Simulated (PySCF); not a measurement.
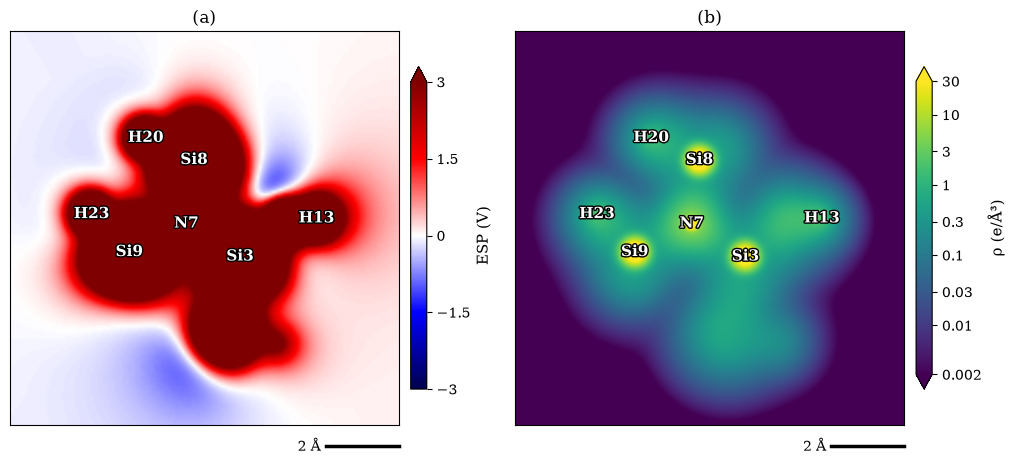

CH15N2OPSi4. (a) molecular electrostatic potential; (b) total electron density on the plane of atoms Si8, N7 and Si9.

Geometry: PBE0-D3(BJ)/def2-SVP.

Computed with PBE0/def2-SVPD, SCF density, gas phase in PySCF 2.14.0.

```yaml
atoms:
  - { symbol: C, position_ang: [-0.3652, -2.8086, 0.7317] }
  - { symbol: N, position_ang: [-0.4749, -1.8335, -0.3268] }
  - { symbol: Si, position_ang: [-0.6806, -0.1437, -0.0833] }
  - { symbol: P, position_ang: [-2.2348, 0.5475, 1.4066] }
  - { symbol: O, position_ang: [-1.1299, 0.4340, -1.5718] }
  - { symbol: Si, position_ang: [-0.9333, 1.8231, -2.4661] }
  - { symbol: N, position_ang: [0.8578, 0.4972, 0.4255] }
  - { symbol: Si, position_ang: [2.2581, -0.3944, -0.1744] }
  - { symbol: Si, position_ang: [0.9805, 1.9865, 1.3484] }
  - { symbol: H, position_ang: [0.2578, -3.6642, 0.4240] }
  - { symbol: H, position_ang: [0.1317, -2.3578, 1.6050] }
  - { symbol: H, position_ang: [-1.3400, -3.2033, 1.0762] }
  - { symbol: H, position_ang: [-0.8353, -2.1960, -1.2034] }
  - { symbol: H, position_ang: [-3.2391, -0.2980, 0.8436] }
  - { symbol: H, position_ang: [-1.8349, -0.4086, 2.3910] }
  - { symbol: H, position_ang: [-1.4066, 1.5441, -3.8509] }
  - { symbol: H, position_ang: [0.5048, 2.2264, -2.4993] }
  - { symbol: H, position_ang: [-1.7383, 2.9342, -1.8767] }
  - { symbol: H, position_ang: [2.4613, -1.6902, 0.5403] }
  - { symbol: H, position_ang: [3.4614, 0.4580, 0.0677] }
  - { symbol: H, position_ang: [2.1502, -0.6556, -1.6401] }
  - { symbol: H, position_ang: [0.4598, 1.8118, 2.7394] }
  - { symbol: H, position_ang: [2.4149, 2.3897, 1.4178] }
  - { symbol: H, position_ang: [0.1937, 3.0779, 0.6952] }
```

### Interpret the plot.

The plane passes through Si, N and H nuclei.
Si–N (1.74 Å): ρ is about 1.1 e/Å³ halfway.
Si–N (1.77 Å): ρ at the midpoint is about 0.99 e/Å³.
Outside the dense part of the molecule the potential is most negative (−0.9 V) near N2, which lies off the plane.

Cost: the TDDFT PBE0/def2-SVPD run behind this (24 atoms in its input) needed 17 min (wall time) on one thread of Intel Xeon Platinum 8488C, with a peak memory of 1.6 GiB. The host was shared, so the time is rough.
